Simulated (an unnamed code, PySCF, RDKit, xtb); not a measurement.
# AlBSiNH3: a search for the lowest isomer, part 2 of 3

Only the formula AlBSiNH3 is given. Aim: find the structure of lowest free energy at 298.15 K, then its properties.

xtb, the unnamed code and PySCF; isolated molecules. The steps go on from the part before.

### 7 The relaxed candidates

```tsv
label	spin	r2SCAN-D4/def2-SVP (kcal/mol)	B3LYP-D3(BJ)/6-311G**, relaxed (kcal/mol)	time	note
c318	singlet	16.5	0.0	23 s	rearranged to [BH2][N]([Al])[SiH] ‡
c263a	singlet	11.5	10.9	17 s	
c068ar	singlet	-2.1	11.1	17 s	
c064a	singlet	0.0	11.3	13 s	
c881	singlet	13.9	17.6	9.6 s	
c101a	singlet	15.1	20.2	15 s
```

‡ marks the bonded skeleton alone, with all bonds drawn single: no Lewis structure was assigned that passes a check against the bond lengths.

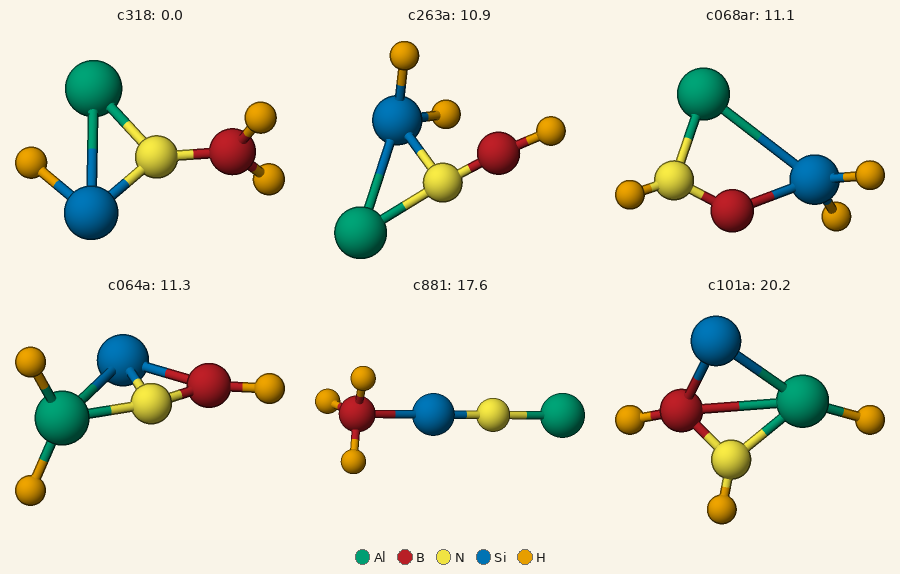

The relaxed structures, with energies at B3LYP-D3(BJ)/6-311G** in kcal/mol.

### 8 Vibrations and thermal terms

The lowest few in one piece go on as finalists (c064a, c881, c101a drop out). Harmonic vibrations at B3LYP-D3(BJ)/6-311G** test each finalist and give the zero-point energy and the thermal terms. The first, c318:

input.yaml

```yaml
crystal:
  periodic: [false, false, false]
  atoms:
    - symbol: Al
      position_ang: [0.467140, -1.864357, 0.830302]
    - symbol: B
      position_ang: [-1.447788, 0.344944, 0.113336]
    - symbol: N
      position_ang: [-0.370842, -0.479221, -0.293354]
    - symbol: Si
      position_ang: [0.597939, -0.693962, -1.678229]
    - symbol: H
      position_ang: [-2.577794, -0.011672, -0.057187]
    - symbol: H
      position_ang: [-1.235485, 1.382705, 0.671203]
    - symbol: H
      position_ang: [1.407590, -1.870537, -0.908741]
basis:
  gaussian:
    orbitals: 6-311G_st__st_-spherical.json
hamiltonian:
  xc: {name: B3LYP}
  dispersion: d3bj
scf:
  lower_state_search: "off"
phonons: {}
```

The basis set 6-311G** is read from a file made from the Basis Set Exchange's data (not shown).

Started as:

```
$ dft run input.yaml --threads 2 --pin off --max-ram 4350MiB --events-out events.jsonl --progress --plain --runs-dir runs
```

The program printed, shortened:

```text
Warning: RAYON_NUM_THREADS=2 ignored (pool sized by the plan → 2); use --threads N
Functional definition: B3LYP
  name "B3LYP"
[...]
969 factors; integrals over basis functions are off by at most 4.2e-4 eV
[...]
mean field -16691.83059816 eV, -613.4134603533 hartree, gradient 2.0e-6 eV, S^2 0.000000; 0 other end points of the search recorded, 0 dependent functions left out
[...]
reference -16691.83085686 eV, -613.4134698602 hartree; 21, 21 occupied and 85, 85 virtual orbitals, 969 factors
[...]
WARN: phonons: modes at or below zero, which the zero-point energy, F, S and C_V leave out: 1, the lowest at -63.03 cm⁻¹. A minimum has none, and a first-order saddle one
[...]
Atom 4 at    -2.577794    -0.011672    -0.057187 Å, force     0.000470    -0.000138    -0.000654 eV/Å
Atom 5 at    -1.235485     1.382705     0.671203 Å, force     0.000333    -0.000623    -0.000705 eV/Å
Atom 6 at     1.407590    -1.870537    -0.908741 Å, force     0.001605    -0.000189    -0.001476 eV/Å
Dipole moment:     0.087859    -0.047205    -0.072083 e Å
Vibrations: -63.03 164.57 261.37 326.54 448.42 593.33 709.78 947.97 1025.89 1055.77 1212.36 1327.39 1607.74 2534.75 2601.27 cm⁻¹, zero-point energy 0.918546 eV
Checks for a lower state left out: stability, starts, cluster_reference, orbital_swaps, neighbouring_geometries, increment
```

It took 45 s on 2 threads of Intel Xeon 6975P-C (Granite Rapids), shared host.

### 9 c318 is a saddle point: moving off it

The lowest mode of c318 is imaginary, 63i cm⁻¹. The structure is pushed 0.25 Å along it and relaxed again.

input.yaml

```yaml
basis:
  gaussian: {orbitals: 6-311G_st__st_-spherical.json}
crystal:
  periodic: [false, false, false]
  atoms:
    - {symbol: Al, position_ang: [0.452545, -1.874465, 0.817436]}
    - {symbol: B, position_ang: [-1.440131, 0.345172, 0.118689]}
    - {symbol: N, position_ang: [-0.370005, -0.487010, -0.285170]}
    - {symbol: Si, position_ang: [0.599819, -0.688587, -1.678797]}
    - {symbol: H, position_ang: [-2.575272, -0.127824, 0.153990]}
    - {symbol: H, position_ang: [-1.228692, 1.510158, 0.455719]}
    - {symbol: H, position_ang: [1.439430, -1.839154, -0.896778]}
hamiltonian: {xc: {name: B3LYP}, dispersion: d3bj}
scf: {lower_state_search: off}
relax: {f_tol: 0.003}
```

The basis set 6-311G** is read from a file made from the Basis Set Exchange's data (not shown).

Started as:

```
$ dft run input.yaml --threads 2 --pin off --max-ram 4350MiB --events-out events.jsonl --progress --plain --runs-dir runs
```

The program printed, shortened:

```text
Warning: RAYON_NUM_THREADS=2 ignored (pool sized by the plan → 2); use --threads N
[...]
[... 2 set-up lines as earlier in the session ...]
[...]
970 factors; integrals over basis functions are off by at most 4.6e-4 eV
[...]
mean field -16691.80361172 eV, -613.4124686198 hartree, gradient 4.9e-6 eV, S^2 0.000000; 0 other end points of the search recorded, 0 dependent functions left out
[...]
Atom 3 at     0.891601    -0.272514    -1.323370 Å, force     0.000045     0.000270    -0.000230 eV/Å
Atom 4 at    -2.255255     0.032292     0.930706 Å, force     0.000305    -0.000549     0.000021 eV/Å
Atom 5 at    -1.480024     1.375187    -0.440925 Å, force     0.000058    -0.000546     0.000394 eV/Å
Atom 6 at     1.551364    -1.686098    -1.019342 Å, force    -0.000058    -0.000210     0.000072 eV/Å
Dipole moment:     0.088322    -0.084947    -0.019328 e Å
Checks for a lower state left out: stability, starts, cluster_reference, orbital_swaps, neighbouring_geometries, increment
```

Run time: 28 s. Hardware: 2 threads of Intel Xeon 6975P-C (Granite Rapids), shared host.

The energy changes by -2.05 kcal/mol.

### 10 Thermal terms of the finalists

At 298.15 K and 1 atm, ideal gas, rigid rotor and harmonic oscillator:

```tsv
label	SMILES	spin	point group	lowest mode (cm⁻¹)	zero-point (kcal/mol)	G − E (kcal/mol)
c318	[BH2][N]([Al])[SiH] ‡	singlet	Cs	127	21.3	2.9
c263a	[BH][N]1[Al][SiH2]1 ‡	singlet	Cs	120	20.4	1.9
c068ar	[B]1[NH][Al][SiH2]1 ‡	singlet	Cs	161	22.2	4.1
```

‡ marks the bonded skeleton alone, with all bonds drawn single: no Lewis structure was assigned that passes a check against the bond lengths.

### 11 The final energy

Each finalist gets a single point at CCSD(T)/def2-TZVP.

c318, CCSD(T)/def2-TZVP:

input.yaml

```yaml
basis:
  gaussian:
    orbitals: def2-TZVP
crystal:
  periodic: [false, false, false]
  atoms:
    - {symbol: Al, position_ang: [-0.044722, -2.328817, 0.582039]}
    - {symbol: B, position_ang: [-1.419449, 0.318384, 0.120535]}
    - {symbol: "N", position_ang: [-0.365821, -0.600144, -0.164555]}
    - {symbol: Si, position_ang: [0.891601, -0.272514, -1.323370]}
    - {symbol: H, position_ang: [-2.255255, 0.032292, 0.930706]}
    - {symbol: H, position_ang: [-1.480024, 1.375187, -0.440925]}
    - {symbol: H, position_ang: [1.551364, -1.686098, -1.019342]}
correlation:
  method: ccsd_t
  frozen_orbitals: {Al: 5, Si: 5, H: 0, "N": 1, B: 1}
```

Started as:

```
$ dft run input.yaml --threads 2 --pin off --max-ram 4350MiB --events-out events.jsonl --progress --plain --runs-dir runs
```

The program printed, shortened:

```text
Warning: RAYON_NUM_THREADS=2 ignored (pool sized by the plan → 2); use --threads N
Functional definition: HF
  name "HF"
[...]
989 factors; integrals over basis functions are off by at most 8.6e-4 eV
[...]
mean field -16647.76928246 eV, -611.7942368670 hartree, gradient 1.8e-6 eV, S^2 0.000000; 1 other end points of the search recorded, 0 dependent functions left out; unrestricted orbitals would lower it
12 core orbitals not correlated: weight in the atoms' cores, before any rotation towards them, 1.000 or more for the frozen orbitals, at most 0.000 for the correlated occupied ones
reference -16647.76928246 eV, -611.7942368670 hartree; 9, 9 occupied and 133, 133 virtual orbitals, 989 factors
second order -12.37293784 eV of doubles, -0.00000000 eV of singles
cycle   1  -12.90657657 eV  change   -5.3e-1 eV  update   1.1e-1
[...]
cycle  11  -13.49433825 eV  change   -6.4e-6 eV  update   5.4e-6
perturbative correction -0.62192800 eV, -0.0228554326 hartree
Total energy: -16661.88554871 eV, -612.3130000834 hartree
```

Run time: 11 s. Hardware: 2 threads of Intel Xeon 6975P-C (Granite Rapids), shared host; peak memory 1.2 GiB.

### 12 c263a at CCSD(T)/def2-TZVP

input.yaml

```yaml
crystal:
  periodic: [false, false, false]
  atoms:
    - {symbol: Al, position_ang: [-3.802102, -1.630757, -2.695997]}
    - {symbol: B, position_ang: [-2.529678, 1.239305, -1.958247]}
    - {symbol: N, position_ang: [-2.982787, 0.071735, -2.227934]}
    - {symbol: Si, position_ang: [-1.458404, -1.046002, -1.634628]}
    - {symbol: H, position_ang: [-2.221811, 2.346281, -1.755768]}
    - {symbol: H, position_ang: [-0.310471, -0.432607, -2.379968]}
    - {symbol: H, position_ang: [-1.250957, -0.572899, -0.226564]}
basis:
  gaussian:
    orbitals: def2-TZVP
magnetization:
  spin_polarized: false
correlation:
  method: ccsd_t
  frozen_orbitals: {Al: 5, Si: 5, H: 0, "N": 1, B: 1}
```

Started as:

```
$ dft run input.yaml --threads 2 --pin off --max-ram 4350MiB --events-out events.jsonl --progress --plain --runs-dir runs
```

The program printed, shortened:

```text
Warning: RAYON_NUM_THREADS=2 ignored (pool sized by the plan → 2); use --threads N
[... 2 set-up lines as earlier in the session ...]
[...]
992 factors; integrals over basis functions are off by at most 1.1e-3 eV
[...]
mean field -16646.94233246 eV, -611.7638470150 hartree, gradient 1.6e-6 eV, S^2 0.000000; 0 other end points of the search recorded, 0 dependent functions left out; unrestricted orbitals would lower it
12 core orbitals not correlated: weight in the atoms' cores, before any rotation towards them, 1.000 or more for the frozen orbitals, at most 0.000 for the correlated occupied ones
reference -16646.94233246 eV, -611.7638470150 hartree; 9, 9 occupied and 133, 133 virtual orbitals, 992 factors
second order -12.67179912 eV of doubles, -0.00000000 eV of singles
cycle   1  -13.04530084 eV  change   -3.7e-1 eV  update   1.2e-1
[...]
cycle  11  -13.65202443 eV  change   -3.0e-6 eV  update   9.5e-6
perturbative correction -0.70200859 eV, -0.0257983397 hartree
Total energy: -16661.29636547 eV, -612.2913479987 hartree
```

It took 11 s on 2 threads of Intel Xeon 6975P-C (Granite Rapids), shared host; peak memory 1.2 GiB.

For c318, c263a, c068ar the log finds that unrestricted Hartree-Fock orbitals lie lower, a sign to watch the closed-shell reference there.

### 13 Putting it together

Energies in kcal/mol from c318; G adds the thermal terms to the CCSD(T)/def2-TZVP energy.

```tsv
label	SMILES	spin	B3LYP-D3(BJ)/6-311G**	HF/def2-TZVP	MP2/def2-TZVP	CCSD(T)/def2-TZVP	G	share at equilibrium	T1
c318	[BH2][N]([Al])[SiH] ‡	singlet	0.0	0.0	0.0	0.0	0.0	100.0 %	0.016
c263a	[BH][N]1[Al][SiH2]1 ‡	singlet	13.0	19.1	12.2	13.6	12.6	< 0.1 %	0.020
c068ar	[B]1[NH][Al][SiH2]1 ‡	singlet	13.2	24.5	13.5	13.3	14.5	< 0.1 %	0.022
```

‡ marks the bonded skeleton alone, with all bonds drawn single: no Lewis structure was assigned that passes a check against the bond lengths.

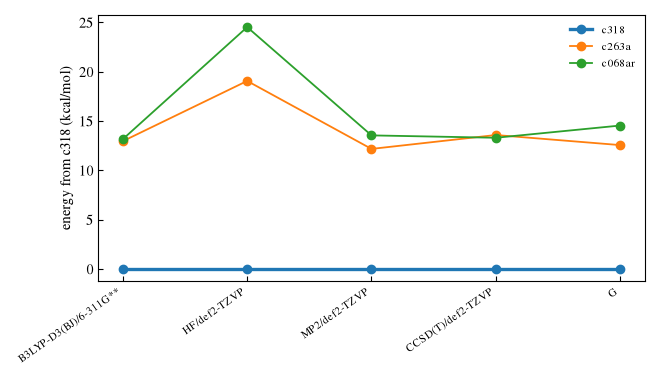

The finalists at each level, measured from c318.

Lowest found: c318, `[BH2][N]([Al])[SiH]` ‡, a singlet of point group Cs. Bond lengths: Al1–N3 1.910 Å, B2–N3 1.427 Å, N3–Si4 1.741 Å, B2–H5 1.199 Å, B2–H6 1.198 Å, Si4–H7 1.589 Å. Angles: Al1–N3–B2 129.0°, Al1–N3–Si4 108.0°, B2–N3–Si4 123.0°, N3–B2–H5 119.8°, N3–B2–H6 120.8°, N3–Si4–H7 90.3°, H5–B2–H6 119.5°.

```xyz
7

Al   -0.0447   -2.3288    0.5820
B    -1.4194    0.3184    0.1205
N    -0.3658   -0.6001   -0.1646
Si    0.8916   -0.2725   -1.3234
H    -2.2553    0.0323    0.9307
H    -1.4800    1.3752   -0.4409
H     1.5514   -1.6861   -1.0193
```

‡ marks the bonded skeleton alone, with all bonds drawn single: no Lewis structure was assigned that passes a check against the bond lengths.

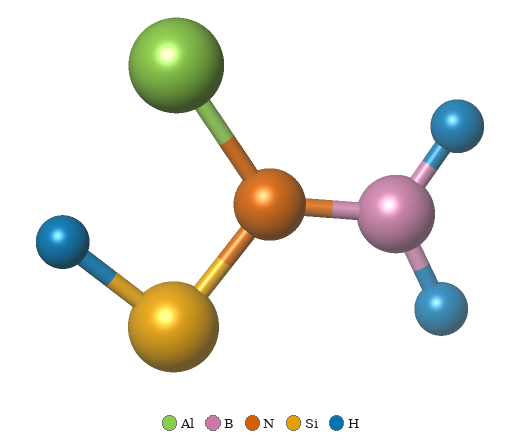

The lowest structure found, seen from a chosen angle (aluminium green, boron pink, nitrogen orange, silicon amber, hydrogen blue).

### 14 Density, orbitals and dipole (PBE0/def2-TZVPD)

input.yaml

```yaml
crystal:
  periodic: [false, false, false]
  atoms:
    - {symbol: Al, position_ang: [-0.044722, -2.328817, 0.582039]}
    - {symbol: B, position_ang: [-1.419449, 0.318384, 0.120535]}
    - {symbol: N, position_ang: [-0.365821, -0.600144, -0.164555]}
    - {symbol: Si, position_ang: [0.891601, -0.272514, -1.323370]}
    - {symbol: H, position_ang: [-2.255255, 0.032292, 0.930706]}
    - {symbol: H, position_ang: [-1.480024, 1.375187, -0.440925]}
    - {symbol: H, position_ang: [1.551364, -1.686098, -1.019342]}
basis:
  gaussian:
    orbitals: def2-TZVPD
hamiltonian:
  xc: pbe0
output:
  forces: true
  orbitals: {seedname: orbitals}
```

Started as:

```
$ dft run input.yaml --threads 2 --pin off --max-ram 4350MiB --events-out events.jsonl --progress --plain --runs-dir runs
```

The program printed, shortened:

```text
Warning: RAYON_NUM_THREADS=2 ignored (pool sized by the plan → 2); use --threads N
Functional definition: PBE0
  name "PBE0"
[...]
1087 factors; their error is unknown
[...]
mean field -16681.64520929 eV, -613.0391542162 hartree, gradient 8.6e-6 eV, S^2 0.000000; 0 other end points of the search recorded, 0 dependent functions left out
[...]
reference -16681.64524590 eV, -613.0391555614 hartree; 21, 21 occupied and 166, 166 virtual orbitals, 1087 factors
[...]
Atom 2 at    -0.365821    -0.600144    -0.164555 Å, force     0.150689    -0.078889    -0.070669 eV/Å
Atom 3 at     0.891601    -0.272514    -1.323370 Å, force    -0.355505    -0.265828     0.427230 eV/Å
Atom 4 at    -2.255255     0.032292     0.930706 Å, force    -0.077688    -0.033063     0.078977 eV/Å
Atom 5 at    -1.480024     1.375187    -0.440925 Å, force     0.005774     0.100872    -0.062410 eV/Å
Atom 6 at     1.551364    -1.686098    -1.019342 Å, force    -0.014092    -0.030792     0.028503 eV/Å
Dipole moment:     0.087237    -0.077569    -0.022737 e Å
```

Run time: 3.6 s. Hardware: 2 threads of Intel Xeon 6975P-C (Granite Rapids), shared host.

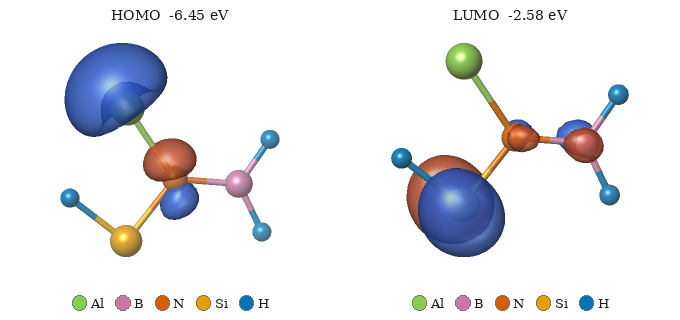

Frontier orbitals of this run, surfaces at ±0.2 Å^-3/2.

### 15 Frequencies after a tight-binding relaxation (GFN2-xTB)

start.xyz

```xyz
7
c318
Al    -0.044722    -2.328817     0.582039
B     -1.419449     0.318384     0.120535
N     -0.365821    -0.600144    -0.164555
Si     0.891601    -0.272514    -1.323370
H     -2.255255     0.032292     0.930706
H     -1.480024     1.375187    -0.440925
H      1.551364    -1.686098    -1.019342
```

Started as:

```
$ xtb start.xyz --gfn 2 --ohess tight
```

The program printed, shortened:

```text
[...]
         ::                     SUMMARY                     ::
         :::::::::::::::::::::::::::::::::::::::::::::::::::::
         :: total energy              -8.434211039490 Eh    ::
         :: gradient norm              0.000493239366 Eh/a0 ::
         :: HOMO-LUMO gap              1.533807752658 eV    ::
         ::.................................................::
         :: SCC energy                -8.501260614644 Eh    ::
         :: -> isotropic ES            0.042703146582 Eh    ::
         :: -> anisotropic ES          0.001304070063 Eh    ::
         :: -> anisotropic XC         -0.008589700297 Eh    ::
         :: -> dispersion             -0.005854435216 Eh    ::
         :: repulsion energy           0.067049575154 Eh    ::
         :: add. restraining           0.000000000000 Eh    ::
         :: total charge              -0.000000000000 e     ::
         :::::::::::::::::::::::::::::::::::::::::::::::::::::
[...]
          | TOTAL ENERGY               -8.434211039490 Eh   |
          | TOTAL ENTHALPY             -8.396302992907 Eh   |
          | TOTAL FREE ENERGY          -8.433460860044 Eh   |
          | GRADIENT NORM               0.000493228297 Eh/α |
[...]
```

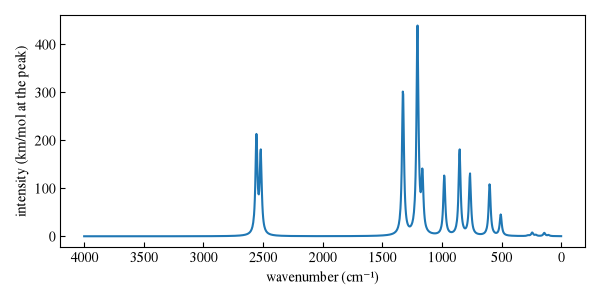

Harmonic infrared spectrum, unscaled, lines broadened by 10 cm⁻¹.

(Part 2 of 3 ends here.)
